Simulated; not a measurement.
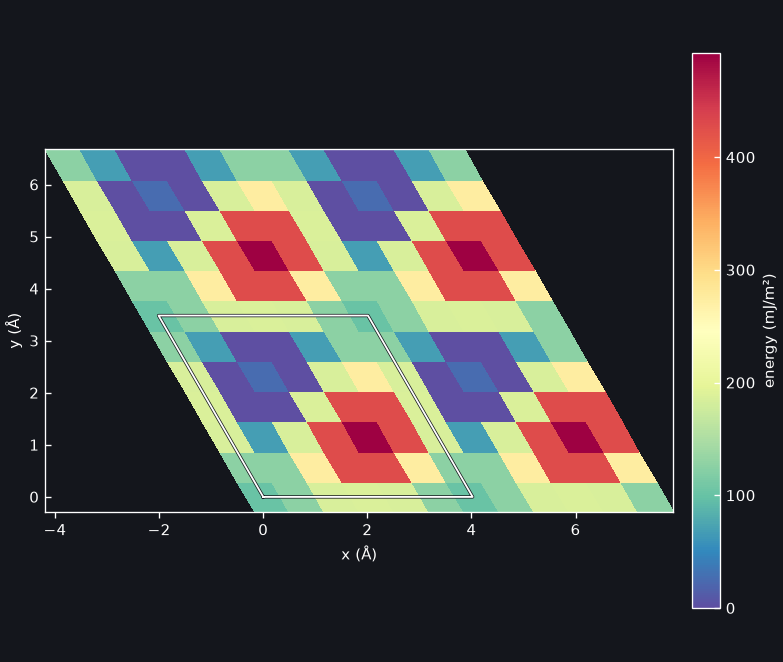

Energy landscape of a bilayer of two Ge sheets of the honeycomb type (4 atoms in the cell). 
- The upper layer of a bilayer is slid over the lower one; relaxed at each slide: the heights of all atoms; the origin of the map has Ge4 above Ge1.
- Places are given modulo a cell vector. The map is drawn in real space over the plane of the slide.
- Grid: 6 × 6 points; 10 points were computed and 26 follow by symmetry.
- All energies are given in mJ/m² relative to the lowest grid point.
- The relaxed layer distance jumps between some neighbouring points.
- Theory: DFT PBE+D3(BJ), scalar-relativistic, plane waves, PAW. Settings: cutoff 420 eV, k-mesh 9×9×1, gaussian smearing 0.1 eV, no spin polarisation.

The picture shows one coloured cell a grid point, the outline of one cell of the 2 × 2 shown. 

> Summarise what can be read from the map.

The lowest grid point is at (1/6, 3/6) of the cell vectors. The highest grid point, (4/6, 2/6) of the cell vectors, lies 492 mJ/m² above the lowest. Facing atoms of the upper layer at the lowest point: Ge above no special site; at the highest: Ge above a hollow. The relaxed distance between the facing planes is 1.93 Å at the lowest and 2.81 Å at the highest point.

The values on the grid:

```
second ↓, first →  0/6  1/6  2/6  3/6  4/6  5/6
              5/6  126   67    0    0   67  126
              4/6  185    0   26    0  185  274
              3/6  187    0    0  187  427  427
              2/6  185   67  185  427  492  427
              1/6  126  126  274  427  427  274
              0/6  101  126  185  187  185  126
```

The input of one point:

```yaml
crystal:
  lattice:
    - [4.022689546, 0.0, 0.0]
    - [-2.011344773, 3.4837513384, 0.0]
    - [0.0, 0.0, 18.8685220369]
  atoms:
    - { symbol: Ge, position: [0.3333333333, 0.6666666667, 0.2841164236] }
    - { symbol: Ge, position: [0.6666666667, 0.3333333333, 0.2384924474] }
    - { symbol: Ge, position: [0.1666666667, 1.6666666667, 0.4476247693] }
    - { symbol: Ge, position: [0.5, 1.3333333333, 0.4020041653] }
basis:
  ecutwfc: 420
kpoints:
  mp_grid: { grid: [9, 9, 1] }
hamiltonian:
  xc: pbe
  pseudopotentials: { kind: paw, paw: { folder: soft_1 } }
  dispersion: d3bj
scf:
  occupations: { method: gaussian, width: 0.1 }
output:
  forces: true
  eigenvalues: true
relax:
  adjacent_minimum: "off"
  f_tol: 0.003
  max_steps: 20
  constraints: [{ site: 1 }, { sites: [0, 2, 3], fix: xy }]
efield:
  axis: 3
  dipole_correction: true
  ramp_width: 0.04
```

Each point was launched as `dft run input.yaml --threads 1 --pin off --max-ram 3072MiB --backend cpu --events-out ev --progress --plain --runs-dir out`. Time for the 10 points that were run: 19 min on 1 thread of Arm Neoverse V2, on a shared host.
